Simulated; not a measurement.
Single-point calculation of FrI (part 1 of 2)

System: FrI (2 atoms in the cell).
Method: DFT, PBEsol, plane waves, PAW, spin-polarised.

The structure was built on a prototype by a generator; it need not be a known phase. Figures and captions count atoms from 1; the log counts them from 0 in places.

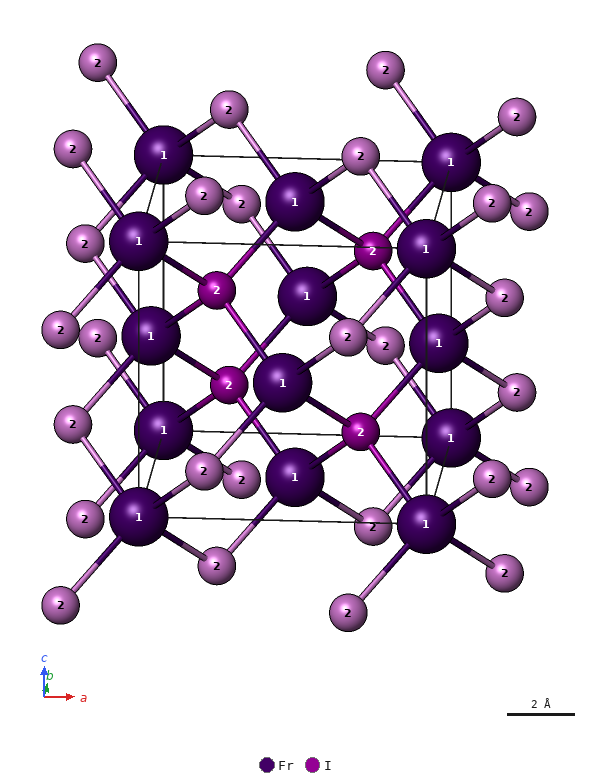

Figure 1. The structure as given in the input (ball-and-stick view of the cell 4 times as large as that of the calculation, set on its symmetry axes, seen at an oblique angle; neighbours outside the cell are drawn fainter; atoms are numbered from 1 in the order of the input). Near neighbours in the crystal (not all of them lie inside the picture): Fr has 4 I at 3.77 Å; I has 4 Fr at 3.77 Å.

### Input file
```yaml
crystal:
  lattice:
    - [0.0, 4.3517127632, 4.3517127632]
    - [4.3517127632, 0.0, 4.3517127632]
    - [4.3517127632, 4.3517127632, 0.0]
  atoms:
    - { symbol: Fr, position: [0.0, 0.0, 0.0], spin: 0.2 }
    - { symbol: I, position: [0.25, 0.25, 0.25], spin: 0.2 }
basis:
  ecutwfc: 600
  ecutrho_ratio: 5
  xc_grid: 1
kpoints:
  mp_grid: { grid: [5, 5, 5] }
hamiltonian:
  xc: pbesol
scf:
  occupations: { method: gaussian, width: 0.05 }
output:
  forces: true
  stress: true
  write_density: true
  write_potential: true
  elf: true
  volumetric_format: npy
magnetization:
  spin_polarized: true
```

Launch command:
```bash
dft run input.yaml --threads 4 --pin off --max-ram 4096MiB --backend cpu --events-out ev --progress --plain --runs-dir out
```

### The program's output
```
Engine: dft, x86_64-unknown-linux-gnu
Pseudopotentials: kind: paw
Pseudopotential: Fr, paw, valence charge 19, recommended cutoff 480 eV (normal), Fr.paw
Pseudopotential: I, paw, valence charge 17, recommended cutoff 420 eV (normal), I.paw
Functional definition: PBEsol
  exchange = pbesol_x
  correlation = pbesol_c
Crystal: 2 atoms, lattice volume = 164.820 Å³
Basis set: ecut = 600 eV, 5577 PW (Γ)
Bands: 23, of which v1, the nominal top of the filled ones, is band 18 counted from 1 (17 counted from 0)
Symmetry: 24 space group operations
Space group: F-43m (ITA 216), of the structure as read, at distance tolerance 5.5e-5 Å
Magnetic group: BNS 216.74 (UNI 1576), of the structure as read, at distance tolerance 5.5e-5 Å
k-points: 10 of 125 (time reversal used)
Non-local potential: Fr, projectors of the file, l = 0: 3, l = 1: 3, l = 2: 3, l = 3: 3
Non-local potential: I, projectors of the file, l = 0: 2, l = 1: 2, l = 2: 2, l = 3: 2
PAW form: soft (Blöchl's): semilocal exchange-correlation on the pseudo side does not see the compensation charge
PAW frozen core: Fr, regenerated for the run's functional, and the local potential with it (the file was generated under x = pbe(κ = 0.804, μ = 0.2195149727645171), c = pbe(β = 0.06672455060314922))
PAW frozen core: I, regenerated for the run's functional, and the local potential with it (the file was generated under x = pbe(κ = 0.804, μ = 0.2195149727645171), c = pbe(β = 0.06672455060314922))
PAW one-centre angular grid: Fr, 590 points (default); XC on 64 Gauss nodes
PAW one-centre angular grid: I, 590 points (default); XC on 64 Gauss nodes
Initial density: superposition of atomic densities (chi_scale 0.1, normalization cell, long waves kept (reshape's long-wave potential 0.00 eV rms))
Starting moments: Σ|m| = 0.4 μB on 2 of 2 sites
Initial wavefunctions: pseudopotential atomic-orbital guess
Functional: x = pbesol(κ = 0.804, μ = 0.12345679012345678), c = pbesol(β = 0.046)
SCF iter   1: F=—  HF=-21983.805641 eV  |F-HF|=—  |Δ(HF+E_count)|=         —  Δρ=2.56e-2 (↑2.56e-2 ↓2.49e-2)  dr2=1.02e1  dr2_m=4.85e-2  M=0.000 μB ∫|m|=0.019 μB  β_m=0.30  ethr=3.10e-3  ⟨swp⟩=8.0  Hψ=2542  notcnv=0
preconditioner: auto → Resta (q_TF=auto, 2.117 Å⁻¹)  ε∞=2.2  [insulator: Δε(μ)=1.395 eV  Ē_g=9.975 eV  σ=0.050 eV  W_gap=1.00  n_scr=26 (ndim 8)  ℏωp=10.8 eV  f_vac=0.350  D(μ)=0.00/eV (n_scr^D=0)  ε∞_Penn≈2.2]
spin=Collinear: Resta preconditioning applied to the charge; magnetization (m = ρ↑ − ρ↓) channel mixes plain (no charge-response kernel on spin).
SCF iter   2: F=—  HF=-21980.918781 eV  |F-HF|=—  |Δ(HF+E_count)|=    2.89e0  Δρ=1.34e-2 (↑1.34e-2 ↓1.31e-2)  dr2=2.78e0  dr2_m=2.38e-2  M=0.000 μB ∫|m|=0.014 μB  β_m=0.30  ethr=3.10e-3  ⟨swp⟩=3.8  Hψ=1066  notcnv=0  defer=20
SCF iter   3: F=—  HF=-21979.788954 eV  |F-HF|=—  |Δ(HF+E_count)|=    1.13e0  Δρ=4.47e-3 (↑4.13e-3 ↓4.47e-3)  dr2=1.72e-1  dr2_m=1.18e-2  M=0.000 μB ∫|m|=0.009 μB  β_m=0.30  ethr=3.10e-3  ⟨swp⟩=6.0  Hψ=1275  notcnv=0  defer=20
SCF iter   4: F=—  HF=-21979.747052 eV  |F-HF|=—  |Δ(HF+E_count)|=   4.19e-2  Δρ=2.94e-3 (↑2.94e-3 ↓2.62e-3)  dr2=4.10e-2  dr2_m=5.80e-3  M=0.000 μB ∫|m|=0.007 μB  β_m=0.30  ethr=4.79e-4  ⟨swp⟩=4.0  Hψ=876  notcnv=0  defer=20
SCF iter   5: F=—  HF=-21979.749814 eV  |F-HF|=—  |Δ(HF+E_count)|=   2.76e-3  Δρ=1.69e-3 (↑1.69e-3 ↓1.42e-3)  dr2=5.10e-3  dr2_m=2.86e-3  M=0.000 μB ∫|m|=0.005 μB  β_m=0.30  ethr=1.14e-4  ⟨swp⟩=3.4  Hψ=980  notcnv=0  defer=20
SCF iter   6: F=—  HF=-21979.754717 eV  |F-HF|=—  |Δ(HF+E_count)|=   4.90e-3  Δρ=1.14e-3 (↑9.96e-4 ↓1.14e-3)  dr2=1.05e-3  dr2_m=1.41e-3  M=0.000 μB ∫|m|=0.004 μB  β_m=0.30  ethr=1.42e-5  ⟨swp⟩=3.8  Hψ=898  notcnv=0  defer=20
Mixer restart at iter 6: flushing history
spin-set hold released at iteration 6 (site moments contracting): the magnetisation degrees of freedom join the quasi-Newton model from the next iteration; the mixer history was flushed
SCF iter   7: F=—  HF=-21979.755500 eV  |F-HF|=—  |Δ(HF+E_count)|=   7.83e-4  Δρ=8.06e-4 (↑6.94e-4 ↓8.06e-4)  dr2=5.90e-4  dr2_m=6.99e-4  M=0.000 μB ∫|m|=0.003 μB  β_m=0.65  ethr=2.91e-6  ⟨swp⟩=1.6  Hψ=452  notcnv=0  defer=20
SCF iter   8: F=—  HF=-21979.757154 eV  |F-HF|=—  |Δ(HF+E_count)|=   1.65e-3  Δρ=5.03e-5 (↑5.03e-5 ↓4.40e-5)  dr2=3.94e-5  dr2_m=5.29e-7  M=0.000 μB ∫|m|=0.001 μB  β_m=0.77  ethr=1.64e-6  ⟨swp⟩=3.5  Hψ=878  notcnv=0  defer=20
SCF iter   9: F=—  HF=-21979.757297 eV  |F-HF|=—  |Δ(HF+E_count)|=   1.43e-4  Δρ=1.80e-5 (↑1.80e-5 ↓1.63e-5)  dr2=4.81e-6  dr2_m=1.24e-7  M=0.000 μB ∫|m|=0.000 μB  β_m=0.88  ethr=1.09e-7  ⟨swp⟩=2.0  Hψ=618  notcnv=0  defer=20
SCF iter  10: F=—  HF=-21979.757323 eV  |F-HF|=—  |Δ(HF+E_count)|=   2.53e-5  Δρ=2.43e-6 (↑1.72e-6 ↓2.43e-6)  dr2=4.30e-8  dr2_m=1.41e-9  M=0.000 μB ∫|m|=0.000 μB  β_m=0.90  ethr=2.78e-10  ⟨swp⟩=18.9  Hψ=4650  notcnv=0
SCF iter  11: F=—  HF=-21979.757323 eV  |F-HF|=—  |Δ(HF+E_count)|=   4.11e-7  Δρ=7.25e-7 (↑7.25e-7 ↓6.53e-7)  dr2=3.03e-9  dr2_m=8.12e-11  M=0.000 μB ∫|m|=0.000 μB  β_m=0.93  ethr=1.19e-10  ⟨swp⟩=11.4  Hψ=2950  notcnv=0
SCF iter  12: F=-21979.757323 eV  HF=-21979.757323 eV  |F-HF|=2.88e-9  |Δ(HF+E_count)|=   2.25e-8  Δρ=1.98e-7 (↑1.86e-7 ↓1.98e-7)  dr2=3.96e-10  dr2_m=5.31e-12  M=0.000 μB ∫|m|=0.000 μB  ethr=8.41e-12  ⟨swp⟩=8.4  Hψ=2662  notcnv=0
SCF 1 converged in 12 iterations: F = -21979.757323 eV  dr2 = 3.96e-10
  greatest PAW one-centre occupation: 0.999 electrons in one spin orbital (limit 2), on the I atom at site 1 (counted from 0), in its partial waves of l = 2
```

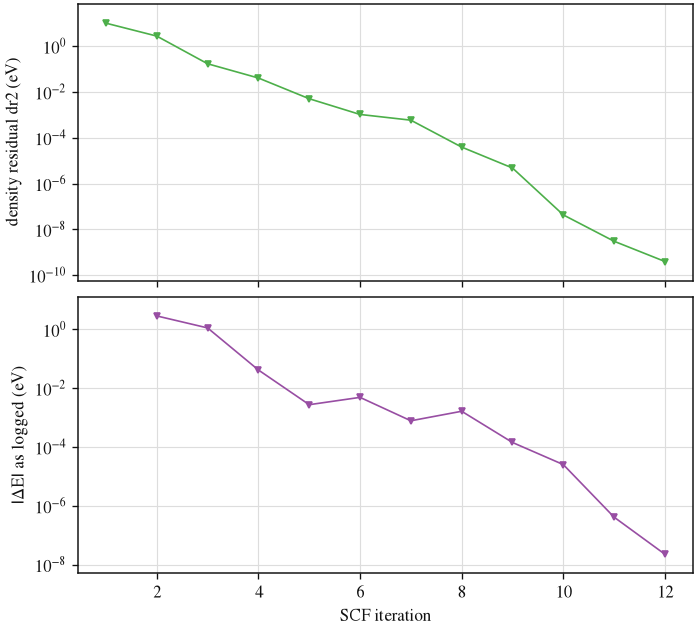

Figure 2. Convergence of the self-consistent field: density residual dr2 and size of the energy change against the SCF iteration. The residual falls at every step.

```
WARN: the starting moments were not kept: the SCF closed with an absolute magnetisation of 2.3e-6 μB, where they sum to 0.4 μB in size (2 sites). That is at most 0.1 of that sum. Measured as dr2_m measures the in/out step, that magnetisation stands 3.5e-13 eV from none, at or under the dr2_threshold of 1.0e-7 eV: it is no larger than a step whose dr2_m would equal this threshold. The system may hold no moment; this SCF shows only that its start led to no more than that. To try another start: raise the starting moments (crystal.atoms[].spin, magnetization.per_species, magnetization.initial_magnetization, or on a non-collinear deck that types none of these the spinor_matrix: blocks that start its atoms; where the total moment is fixed, keep their sum and leave initial_magnetization as it is; typed ones take the place of any that the run laid by itself, positive ones on a crystal's lanthanoids without a Hubbard term where scf.initial_density.shell_occupations: [] is typed) or, if the notice of its spin-set hold's release reads "site moments contracting" or "site moments show no strong build", lengthen the hold (scf.mixing.spin_hold: { on: { confirm: 4 } }). Each may lead to a state that holds a moment. A second SCF, from the converged charge density, with the starting moments and any scf.initial_density.shell_occupations laid on it anew, would have followed, and was not run: the deck does not ask for one (magnetization.retry_lost_moments is false, the default). To let it run, set magnetization.retry_lost_moments: true and run the deck again, where that key's refused combinations let it; where memory then withholds it, that run's warning says so.
WARN: The input density's exchange-correlation potential varies sharply where the density is thin. Do not read a vacuum level from v_tot or v_xc, or from such a field of the output density. On a cell that repeats whose density bears no net charge and no dipole along the vacuum's axis use v_es (v_loc + v_h of the components); under efield.dipole_correction with no amplitude use v_es + v_field, which holds any external_charges[].barrier, or the levels of the report's work_function block, which leave it out; under a non-zero efield.amplitude the vacuum is tilted and has no level; on a cell that repeats and bears such a dipole with no correction it is tilted too, and efield.dipole_correction with no amplitude gives each side of its ramp a level where efield: is served; in a cell that repeats whose density bears a net charge (total_charge, or a fill off its count) it is curved and has none; of a slab under crystal.periodic whose density bears no net charge use v_es, which has a level on each side, short of where the two are joined; of another it falls or rises all the way out and has none; of a slab beside external_charges read slab_vacuum_level instead, which it has where they leave it neutral. The grid or the basis barely resolves most such structure, and the values can differ between equally converged runs; as a rule a tighter scf.convergence.dr2_threshold does not remove it. Where the density itself ripples (under the LDA too) a higher basis.ecutwfc lessens it. The files hold the spikes' plane waves up to the density's cutoff. Files: v_tot and the like, and their columns of v_z.tsv (output.write_potential); v_xc and the like, and their columns of v_comp_z.tsv (output.write_potential_components); where files of the output density stand in their place, no point of their own thin density is over the threshold below, and this is of outcome.potential() and, of a run that writes arrays (npy), the arrays of these names. Measured: with its Gaussian average of σ = 0.25 Å subtracted twice, the exchange-correlation potential is over 0.1 eV at 2596 of the grid points where the equally averaged density (valence and model cores) is under 1e-3 e/Å³, and 3.39 eV at the most among them, at an averaged density of 3.7e-4 e/Å³. See output.write_potential in the manual, Limitations
SCF converged after 12 iterations
Magnetization: 0.0000 μB (18.0000 up, 18.0000 down)
Absolute magnetization: 0.0000 μB (∫|ρ↑−ρ↓|, with the PAW one-centre terms)
Spin contamination: 0.0000 ħ² per cell (⟨S²⟩ above its minimum at these occupations)
Per-site moments (μB) at R_I (Å): [(-4.4078459530294026e-8, 1.5545861936979724), (-8.318332560209458e-7, 1.5545861936979724)]
Free energy (F): -21979.757323 eV
Harris-Foulkes:  -21979.757323 eV  (|F-HF|=2.88e-9)
Internal energy: -21979.757323 eV  (E = F + TS)
E sigma→0 (E₀):  -21979.757323 eV
Fermi energy:    2.376894 eV
```

The run behind this (2 atoms in its input) took 7.9 s (wall time) on 4 threads of Intel Xeon Platinum 8488C (Sapphire Rapids), with a peak memory of 0.87 GiB. The host was shared with other jobs. The program was a development build.
